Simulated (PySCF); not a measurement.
Run report: C3H11PSi2, NMR shielding calculation

The run: NMR shielding calculation of C3H11PSi2, SMILES C=C(C)[SiH2]P[SiH3]. Method and program: GIAO CAM-B3LYP/pcSseg-1 NMR shielding, non-relativistic, gas phase (PySCF 2.14.0).

The geometry comes from this level: GFN2-xTB. It belongs to a series of runs on one base structure; here: CAM-B3LYP/pcSseg-1; grid level 3. Figures and captions count atoms from 1; the log counts them from 0 in places.

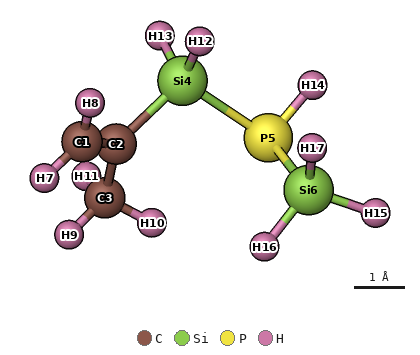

The structure as given in the input (ball-and-stick view, seen at a tilt; atoms are numbered from 1 in the order of the input). Bond lengths as drawn: C–C 1.33 to 1.50 Å, C–H 1.08 to 1.09 Å, C–Si 1.89 Å, H–P 1.38 Å, H–Si 1.46 to 1.47 Å and P–Si 2.23 to 2.24 Å.

### The input
```
{"job": {"kind": "nmr", "xc": "CAM-B3LYP", "basis": "pcSseg-1", "pop": true, "grid": 3}, "charge": 0, "multiplicity": 1}
C     -1.931050     0.095020     1.387459
C     -1.304626    -0.307243     0.290762
C     -1.091221    -1.758710    -0.006699
Si    -0.610899     0.907354    -0.979833
P      1.412186     0.141612    -1.562179
Si     2.606938     0.534938     0.277672
H     -2.320461    -0.601534     2.115562
H     -2.088005     1.138391     1.602099
H     -1.440206    -2.391910     0.807160
H     -0.030176    -1.950329    -0.176972
H     -1.619984    -2.034747    -0.918735
H     -0.596827     2.265953    -0.420014
H     -1.412689     0.903184    -2.210839
H      1.794010     1.288636    -2.224778
H      4.015579     0.447362    -0.105198
H      2.262589    -0.513071     1.237611
H      2.347846     1.847123     0.877013
```

The first line tells a small driver script what to run in PySCF; the rest is the geometry in Å.

Hardware: 1 CPU thread, shared host.

Launched with:
```bash
OMP_NUM_THREADS=1 python <driver script> task.json out
```

### Output
```
coarse grid: 14952 points
cycle   1  E = -1041.0826579240  dE =  3.404e-01  |g| = 3.148e-01  |ddm| = 3.609e+00
cycle   2  E = -1041.0999045060  dE = -1.725e-02  |g| = 2.318e-01  |ddm| = 5.548e-01
cycle   3  E = -1041.1136374858  dE = -1.373e-02  |g| = 3.054e-02  |ddm| = 2.441e-01
cycle   4  E = -1041.1139086929  dE = -2.712e-04  |g| = 1.210e-02  |ddm| = 5.011e-02
cycle   5  E = -1041.1139448730  dE = -3.618e-05  |g| = 4.573e-03  |ddm| = 1.673e-02
cycle   6  E = -1041.1139497019  dE = -4.829e-06  |g| = 1.192e-03  |ddm| = 4.730e-03
final grid: 207784 points
cycle   7  E = -1041.1529134014  dE = -1.723e-05  |g| = 3.571e-03  |ddm| = 1.306e-02
cycle   8  E = -1041.1529141696  dE = -7.682e-07  |g| = 3.079e-03  |ddm| = 5.249e-03
cycle   9  E = -1041.1529164526  dE = -2.283e-06  |g| = 3.338e-04  |ddm| = 2.417e-03
cycle  10  E = -1041.1529164755  dE = -2.286e-08  |g| = 1.294e-04  |ddm| = 4.047e-04
cycle  11  E = -1041.1529164796  dE = -4.127e-09  |g| = 3.623e-05  |ddm| = 1.484e-04
cycle  12  E = -1041.1529164799  dE = -3.220e-10  |g| = 4.290e-06  |ddm| = 4.061e-05
```

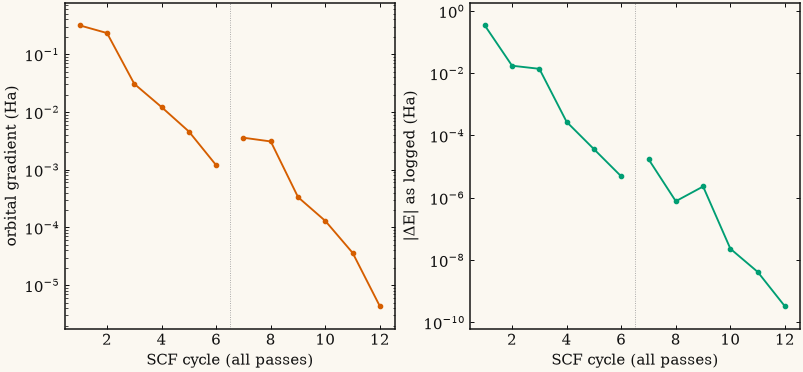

Convergence of the self-consistent field: orbital gradient and size of the energy change against the SCF cycle. The dotted line marks the change from a coarse to the final integration grid. The first 6 cycles use a coarse grid, the final grid takes over at cycle 7, and the field converges after 12 cycles in all.

```
converged SCF energy = -1041.1529164799

GIAO shielding tensors (ppm)
atom      isotropic    diamagn.    paramagn.     s11        s22        s33       span
  0 C       47.492     252.186    -204.693    -72.194     71.078    143.593    215.787
  1 C       33.145     264.162    -231.017    -86.734     11.025    175.143    261.877
  2 C      158.143     247.023     -88.880    146.071    147.328    181.031     34.960
  3 Si     380.455     882.162    -501.707    328.472    391.880    421.014     92.542
  4 P      637.417     970.239    -332.822    568.132    603.381    740.740    172.607
  5 Si     423.689     880.330    -456.641    384.703    428.815    457.548     72.844
  6 H       25.782      30.942      -5.160     22.197     25.219     29.930      7.732
  7 H       26.117      32.058      -5.942     22.627     24.783     30.940      8.312
  8 H       29.869      30.482      -0.614     26.347     27.995     35.263      8.916
  9 H       29.693      32.024      -2.331     24.226     31.222     33.631      9.405
 10 H       29.778      29.162       0.616     26.014     28.034     35.285      9.271
 11 H       27.201      31.508      -4.307     23.672     25.814     32.118      8.446
 12 H       27.067      30.064      -2.996     23.855     24.868     32.479      8.624
 13 H       31.676      31.205       0.472     25.752     27.814     41.464     15.712
 14 H       27.752      28.995      -1.244     23.885     25.292     34.078     10.193
 15 H       28.033      30.699      -2.666     24.188     27.002     32.910      8.722
 16 H       27.796      30.116      -2.321     24.024     26.006     33.357      9.333
```

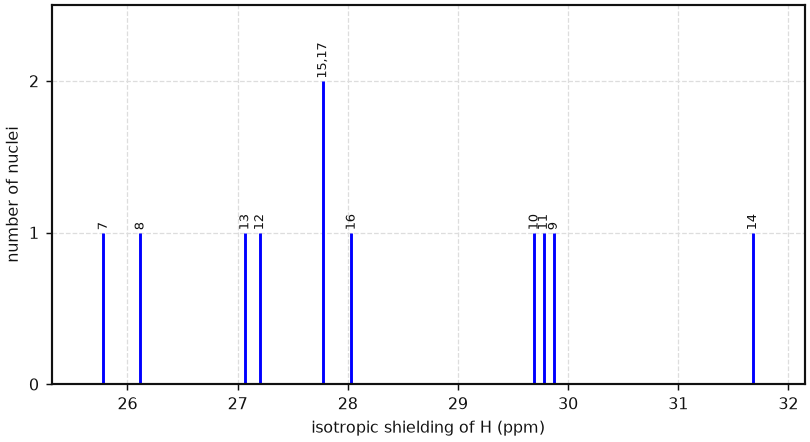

Isotropic shieldings of the hydrogen nuclei in this fixed geometry, labelled by atom number; shielding grows to the right, so chemical shift grows to the left. The least shielded is H7 (25.8 ppm), the most shielded H14 (31.7 ppm).

### Key numbers

```json
{"quantity": "outcome", "value": "converged"}
{"quantity": "total energy", "value": "−1041.152916 hartree"}
{"quantity": "HOMO", "value": "−8.37 eV"}
{"quantity": "LUMO", "value": "0.85 eV"}
{"quantity": "dipole moment", "value": "0.88 D"}
{"quantity": "isotropic shielding, C", "value": "33.1 to 158.1 ppm"}
{"quantity": "isotropic shielding, Si", "value": "380.5 to 423.7 ppm"}
{"quantity": "isotropic shielding, P", "value": "637.4 ppm"}
{"quantity": "isotropic shielding, H", "value": "25.8 to 31.7 ppm"}
{"quantity": "wall time", "value": "61 s"}
{"quantity": "peak memory", "value": "0.93 GiB"}
```

### Notes

Settings noted for this run: CAM-B3LYP/pcSseg-1; grid level 3.

Hardware: one thread of Arm Neoverse N1. The machine was shared with other jobs.
